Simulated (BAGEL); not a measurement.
# B3LYP/6-31G(d) (density fitting with qzvpp-jkfit, spherical functions) run of CH6AlAs (SMILES C[AsH][AlH2])

What is the energy change on altering one bond length of CH6AlAs at B3LYP/6-31G* (density fitting with qzvpp-jkfit, spherical functions)? 

The calculation is run with BAGEL 1.2.2.

1 further run of the same task is left out (set aside as unsound or not needed).

### Step 1. The structure to begin with

CH6AlAs: 9 atoms, total charge 0, spin state singlet. As SMILES, `C[AsH][AlH2]`. Geometry: relaxed at PBE0-D4/def2-TZVP.

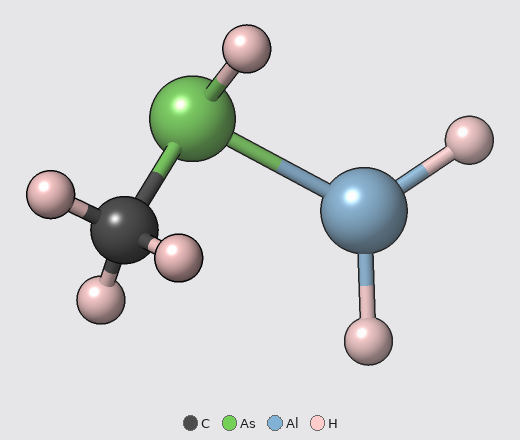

The structure, seen from a chosen angle (carbon dark grey, arsenic green, aluminium light blue, hydrogen pink).

### Step 2. The energy at B3LYP/6-31G(d) (density fitting with qzvpp-jkfit, spherical functions)

calc.json reads:

```json
{ "bagel" : [

{
  "title" : "molecule",
  "basis" : "6-31gs.json",
  "df_basis" : "qzvpp-jkfit",
  "angstrom" : true,
  "geometry" : [
    { "atom" : "C", "xyz" : [   -0.476000,    1.159700,   -0.848800 ] },
    { "atom" : "As", "xyz" : [    0.508200,   -0.554800,   -1.021900 ] },
    { "atom" : "Al", "xyz" : [    0.155300,   -1.450100,    1.201600 ] },
    { "atom" : "H", "xyz" : [   -0.278300,    1.758200,   -1.737700 ] },
    { "atom" : "H", "xyz" : [   -1.541200,    0.931500,   -0.812600 ] },
    { "atom" : "H", "xyz" : [   -0.203000,    1.727200,    0.038100 ] },
    { "atom" : "H", "xyz" : [    1.894100,   -0.044000,   -0.644900 ] },
    { "atom" : "H", "xyz" : [    1.212900,   -2.461900,    1.818100 ] },
    { "atom" : "H", "xyz" : [   -1.183400,   -1.112000,    1.991000 ] }
  ]
},
{
  "title" : "ks",
  "xc_func" : "b3lyp"
},
{
  "title" : "print",
  "file" : "orbitals.molden",
  "orbitals" : true
}

]}
```

The basis set 6-31G* is read from a file made from the Basis Set Exchange's data (not shown).

Command:

```sh
$ BAGEL_NUM_THREADS=1 BAGEL calc.json > calc.out
```

What it wrote:

```text
* using 1 threads per process

  ===============================================================
  ===============================================================

  *** Geometry ***

  { "atom" : "C", "xyz" : [     -0.899510,      2.191515,     -1.604000 ] },
  { "atom" : "As", "xyz" : [      0.960359,     -1.048420,     -1.931111 ] },
  { "atom" : "Al", "xyz" : [      0.293474,     -2.740292,      2.270695 ] },
  { "atom" : "H", "xyz" : [     -0.525911,      3.322516,     -3.283777 ] },
  { "atom" : "H", "xyz" : [     -2.912446,      1.760280,     -1.535591 ] },
  { "atom" : "H", "xyz" : [     -0.383614,      3.263935,      0.071999 ] },
  { "atom" : "H", "xyz" : [      3.579330,     -0.083148,     -1.218684 ] },
  { "atom" : "H", "xyz" : [      2.292049,     -4.652317,      3.435711 ] },
  { "atom" : "H", "xyz" : [     -2.236302,     -2.101375,      3.762445 ] },

  Number of auxiliary basis functions:      577

  Since a DF basis is specified, we compute 2- and 3-index integrals:
    o Being stored without compression. Storage requirement is 0.027 GB

  Number of basis functions:       76
  Number of electrons      :       58

    * METHOD: MOLECULE                             0.38

  *** Kohn-Sham DFT ***

    * Removing 15442 points whose weight is below 1.00e-10
    * Grid points: 118712

  === Nuclear Repulsion ===
   231.1797221086

       - DIIS with orbital gradients will be used.

  === KS iteration (b3lyp / 6-31gs.json) ===
      0      -2423.12339141          0.09405558           0.44
      1      -2200.30107164          0.20790691           0.40
      2      -2322.95524222          0.08707329           0.39
      3      -2242.70161655          0.27051976           0.39
      4      -2249.67934758          0.20091185           0.39
      5      -2349.46231173          0.36070007           0.40
      6      -2389.13567796          0.21848312           0.39
      7      -2263.55049088          0.21445621           0.39
      8      -2326.01227677          0.10579858           0.39
      9      -2406.13040229          0.17985099           0.39
     10      -2391.67517141          0.17563119           0.39
     11      -2404.96416310          0.17198655           0.40
     12      -2406.56113050          0.18191738           0.40
     13      -2406.21830499          0.18986602           0.40
     14      -2331.16874696          0.14026649           0.40
     15      -2508.26670334          0.09363666           0.39
     16      -2397.27689324          0.40063744           0.40
     17      -2397.21324787          0.42283918           0.39
     18      -2395.02935103          0.37712296           0.39
     19      -2390.40581320          0.26522678           0.40
     20      -2486.31566915          0.14000789           0.40
     21      -2485.48802653          0.12734622           0.40
     22      -2512.44075143          0.08710082           0.40
     23      -2519.26556234          0.02779471           0.40
     24      -2519.71523214          0.01085004           0.39
     25      -2519.75767564          0.00407420           0.39
     26      -2519.76217511          0.00243057           0.39
     27      -2519.76624672          0.00063255           0.40
     28      -2519.76639159          0.00009561           0.39
     29      -2519.76639443          0.00001883           0.39
     30      -2519.76639453          0.00000616           0.39
     31      -2519.76639455          0.00000106           0.39
     32      -2519.76639455          0.00000087           0.39
     33      -2519.76639455          0.00000009           0.39
     34      -2519.76639455          0.00000003           0.39
     35      -2519.76639455          0.00000001           0.39
    * SCF iteration converged.

    * Permanent dipole moment:
           (    0.119096,    -0.422316,    -0.154225) a.u.

    * METHOD: KS                                  14.86

    * METHOD: PRINT                                0.02

  ===============================================================
```

It took 16 s on 1 thread of Arm Neoverse V1, shared host; peak memory 0.48 GiB.

### Step 3. The distorted shape at the same level

input.json reads:

```json
{ "bagel" : [

{
  "title" : "molecule",
  "basis" : "6-31gs.json",
  "df_basis" : "qzvpp-jkfit",
  "angstrom" : "true",
  "geometry" : [
    { "atom" : "C", "xyz" : [      -0.516950,       1.074575,      -0.981835 ] },
    { "atom" : "As", "xyz" : [       0.467250,      -0.639925,      -1.154935 ] },
    { "atom" : "Al", "xyz" : [       0.114350,      -1.535225,       1.068565 ] },
    { "atom" : "H", "xyz" : [      -0.319250,       1.673075,      -1.870735 ] },
    { "atom" : "H", "xyz" : [      -1.582150,       0.846375,      -0.945635 ] },
    { "atom" : "H", "xyz" : [      -0.203000,       1.727200,       0.038100 ] },
    { "atom" : "H", "xyz" : [       1.853150,      -0.129125,      -0.777935 ] },
    { "atom" : "H", "xyz" : [       1.171950,      -2.547025,       1.685065 ] },
    { "atom" : "H", "xyz" : [      -1.224350,      -1.197125,       1.857965 ] }
  ]
},

{
  "title" : "ks",
  "xc_func" : "b3lyp"
},

{
  "title" : "print",
  "file" : "orbitals.molden",
  "orbitals" : "true"
}

]}
```

The basis set 6-31G* is read from a file made from the Basis Set Exchange's data (not shown).

Command:

```sh
$ BAGEL_NUM_THREADS=1 BAGEL input.json > input.out
```

What it wrote:

```text
* using 1 threads per process

  ===============================================================
  ===============================================================

  *** Geometry ***

  { "atom" : "C", "xyz" : [     -0.976894,      2.030652,     -1.855399 ] },
  { "atom" : "As", "xyz" : [      0.882975,     -1.209283,     -2.182511 ] },
  { "atom" : "Al", "xyz" : [      0.216090,     -2.901155,      2.019295 ] },
  { "atom" : "H", "xyz" : [     -0.603295,      3.161654,     -3.535177 ] },
  { "atom" : "H", "xyz" : [     -2.989830,      1.599417,     -1.786991 ] },
  { "atom" : "H", "xyz" : [     -0.383614,      3.263935,      0.071999 ] },
  { "atom" : "H", "xyz" : [      3.501946,     -0.244011,     -1.470084 ] },
  { "atom" : "H", "xyz" : [      2.214665,     -4.813180,      3.184311 ] },
  { "atom" : "H", "xyz" : [     -2.313686,     -2.262238,      3.511045 ] },

  Number of auxiliary basis functions:      577

  Since a DF basis is specified, we compute 2- and 3-index integrals:
    o Being stored without compression. Storage requirement is 0.027 GB

  Number of basis functions:       76
  Number of electrons      :       58

    * METHOD: MOLECULE                             0.38

  *** Kohn-Sham DFT ***

    * Removing 15234 points whose weight is below 1.00e-10
    * Grid points: 118920

  === Nuclear Repulsion ===
   230.4407491664

       - DIIS with orbital gradients will be used.

  === KS iteration (b3lyp / 6-31gs.json) ===
      0      -2423.31816998          0.09393358           0.44
      1      -2201.15722912          0.20713115           0.40
      2      -2323.08359286          0.08629306           0.40
      3      -2185.64875514          0.19228278           0.40
      4      -2396.15831633          0.20953879           0.40
      5      -2402.65026914          0.17961080           0.40
      6      -2403.51540089          0.17497326           0.39
      7      -2408.20080576          0.17650291           0.39
      8      -2325.90259116          0.10177381           0.39
      9      -2389.85783950          0.19702331           0.39
     10      -2403.44475051          0.18466069           0.39
     11      -2405.43254999          0.17756943           0.39
     12      -2253.14340221          0.18776680           0.39
     13      -2407.51162575          0.17132293           0.39
     14      -2326.18901861          0.10186651           0.39
     15      -2402.92731427          0.15042822           0.40
     16      -2411.72089950          0.16765071           0.40
     17      -2409.82062874          0.16451699           0.40
     18      -2406.65722595          0.18325422           0.40
     19      -2408.36321692          0.17234073           0.40
     20      -2331.63724791          0.14309918           0.40
     21      -2506.95186709          0.07760789           0.40
     22      -2506.21710085          0.11690030           0.39
     23      -2518.50934589          0.07778850           0.39
     24      -2515.25816505          0.07233247           0.39
     25      -2519.33574485          0.03001081           0.39
     26      -2517.76179819          0.03760470           0.39
     27      -2519.00229839          0.02938817           0.39
     28      -2519.71585728          0.00840612           0.39
     29      -2519.75061919          0.00291060           0.39
     30      -2519.75434534          0.00063189           0.39
     31      -2519.75455951          0.00018373           0.39
     32      -2519.75457537          0.00006611           0.38
     33      -2519.75457763          0.00001041           0.38
     34      -2519.75457769          0.00000433           0.38
     35      -2519.75457770          0.00000189           0.48
     36      -2519.75457770          0.00000040           0.43
     37      -2519.75457770          0.00000014           0.39
     38      -2519.75457770          0.00000004           0.44
     39      -2519.75457770          0.00000002           0.41
     40      -2519.75457770          0.00000001           0.39
    * SCF iteration converged.

    * Permanent dipole moment:
           (    0.117460,    -0.375682,    -0.136209) a.u.

    * METHOD: KS                                  16.94

    * METHOD: PRINT                                0.02

  ===============================================================
```

It took 18 s on 1 thread of Arm Neoverse V1, shared host; peak memory 0.48 GiB.

### Step 4. Results

Level: B3LYP/6-31G* (density fitting with qzvpp-jkfit, spherical functions).

```
                                                         quantity           value
                                        first shape: total energy  -2519.76639 Eh
                                       first shape: dipole moment          1.18 D
                                         first shape: HOMO energy        -6.31 eV
                                         first shape: LUMO energy        -1.79 eV
                                       first shape: HOMO–LUMO gap         4.52 eV
                                    distorted shape: total energy  -2519.75458 Eh
                                   distorted shape: dipole moment          1.06 D
                                     distorted shape: HOMO energy        -6.30 eV
                                     distorted shape: LUMO energy        -1.81 eV
                                   distorted shape: HOMO–LUMO gap         4.49 eV
energy change with the C1–H6 bond stretched from 1.088 to 1.251 Å        0.322 eV
```

What this shows: With the C1–H6 bond stretched from 1.088 to 1.251 Å the energy rises by 0.32 eV (7.4 kcal/mol). The first shape isn't relaxed at this level, so the change isn't measured from a minimum.
